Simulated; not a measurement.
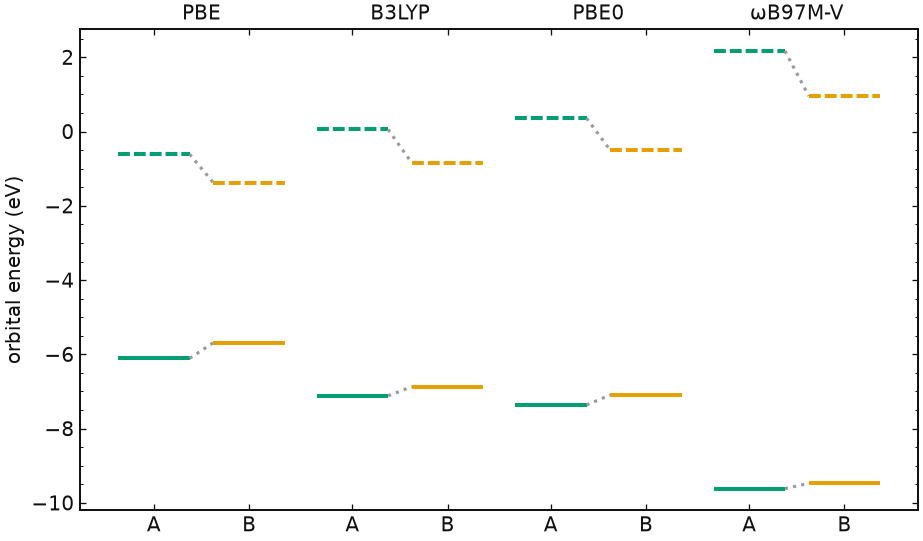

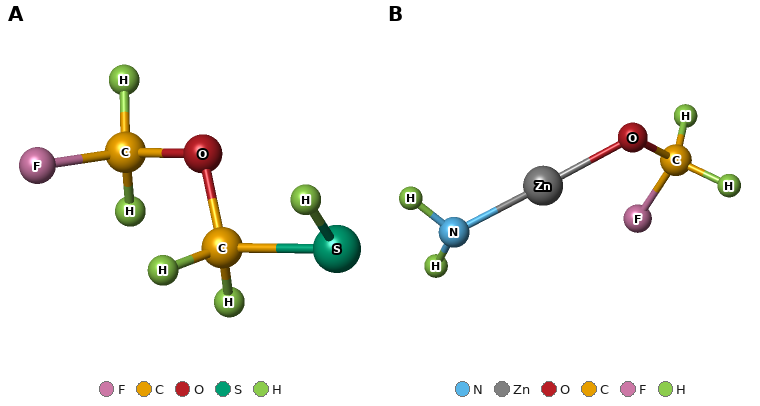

One change: A, C₂H₅FOS (SMILES FCOCS), becomes B, CH₄FNOZn (SMILES [NH2][Zn][O]CF). CH₃S (bound through C) on O is replaced by ZnNH₂ (bound through Zn). HOMO (solid) and LUMO (dashed) computed in def2-TZVPP at PBE0-D4/def2-TZVP geometries, both minima by their frequencies, gas phase. Empty levels above zero depend strongly on the basis.

Question: What does the change do to HOMO and LUMO?

Answer: PBE: the HOMO rises by 0.42 eV, the LUMO falls by 0.77 eV, and the separation goes from 5.50 to 4.31 eV. B3LYP: the HOMO rises by 0.25 eV, the LUMO falls by 0.90 eV, and the separation goes from 7.17 to 6.02 eV. PBE0: the HOMO rises by 0.27 eV, the LUMO falls by 0.87 eV, and the separation goes from 7.73 to 6.59 eV. ωB97M-V: the HOMO rises by 0.14 eV, the LUMO falls by 1.21 eV, and the separation goes from 11.79 to 10.43 eV.

Question: Do the functionals agree on the effect?

Answer: They agree on the direction for both levels; the HOMO shift lies between 0.14 and 0.42 eV and the LUMO shift between −1.21 and −0.77 eV, while the separations themselves differ by up to 6.3 eV between functionals.

Caveats: one conformer of each flexible molecule.
